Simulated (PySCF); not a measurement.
# C$_{3}$H$_{9}$BF$_{3}$N: what the fields show

The calculation's input:

```
{"job": {"kind": "nmr", "xc": "PBE0", "basis": "pcSseg-1"}, "charge": 0, "multiplicity": 1}
B     -0.007051    -0.002117    -1.597656
N      0.000126    -0.000184     0.077919
C      0.656650     1.233674     0.539382
C     -1.395468    -0.047535     0.544211
C      0.739916    -1.184700     0.543385
H      0.677310     1.268451     1.639629
H      0.104577     2.094130     0.143879
H      1.678257     1.258019     0.142126
H     -1.925991     0.828045     0.152264
H     -1.867552    -0.953139     0.145943
H     -1.431839    -0.052260     1.644457
H      0.249117    -2.082258     0.149260
H      1.761032    -1.138961     0.147522
H      0.760439    -1.215787     1.643543
F      1.315733     0.033971    -1.960030
F     -0.702415     1.127829    -1.948446
F     -0.641371    -1.167787    -1.947128
```

Launched as:

```sh
OMP_NUM_THREADS=1 python probes_run.py task.json out
```

Geometry: PBE0-D3(BJ)/def2-SVP.

All numbers below come from PBE0/pcSseg-1, SCF density, gas phase, non-relativistic in PySCF.

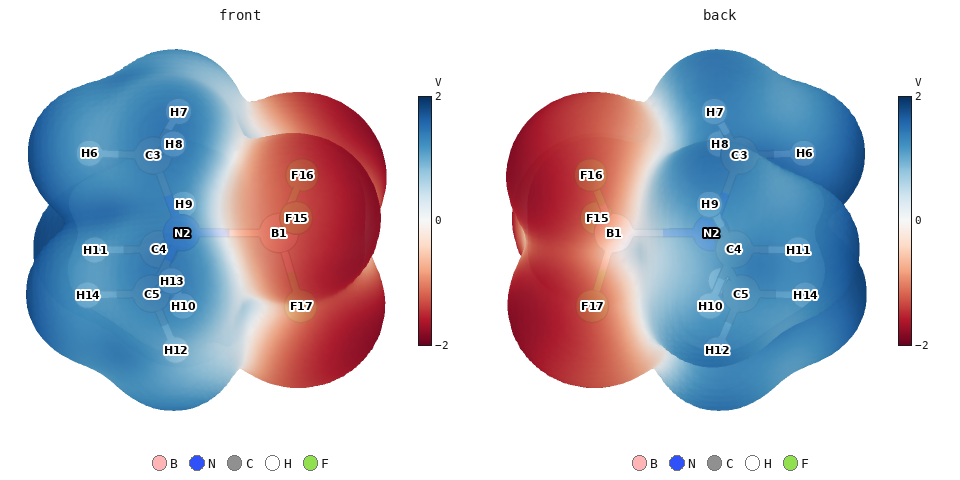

Figure 1. The molecular electrostatic potential painted on the density surface at 0.004 e/bohr³, seen from the front and from behind; the colour scale runs from red (negative) to blue (positive).

**Where is the surface potential most negative and most positive?**

The most negative region (about −1.8 V) lies over F15, F16 and F17, the most positive (about +1.9 V) over the C and H atoms.

**How polar is the molecule by this calculation?**

Its dipole moment is 6.05 D.

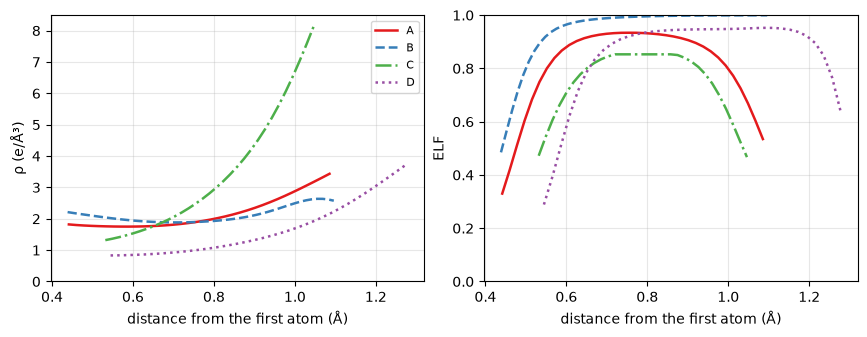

Figure 2. Electron density and electron localisation function along straight lines between neighbouring atoms. The curves leave out the atomic cores.

**Which curve belongs to which contact (B–F, B–N, C–H and C–N)? The first atom named is at distance zero.**

Curve A: C–N (1.47 Å): ρ is about 1.9 e/Å³ halfway; the ELF peaks at about 0.95 between the atoms (localised, covalent bonding). Curve B: C–H (1.10 Å): ρ at the midpoint is about 2 e/Å³; the ELF climbs to about 1 towards the hydrogen, as it does in any bond to H: a covalent bond by its length. Curve C: B–F (1.37 Å): the density is about 2 e/Å³ at the midpoint; the ELF peaks at about 0.85 between the atoms, as expected for a polar covalent bond. Curve D: B–N (1.68 Å): the density is about 1.2 e/Å³ at the midpoint; the ELF peaks at about 0.95 between the atoms (a polar covalent bond).

Timing: the PBE0/pcSseg-1 NMR shielding run behind this (17 atoms in its input) took 35 s of wall time on one thread of Arm Neoverse V2, with a peak memory of 1 GiB. The host was shared with other jobs.
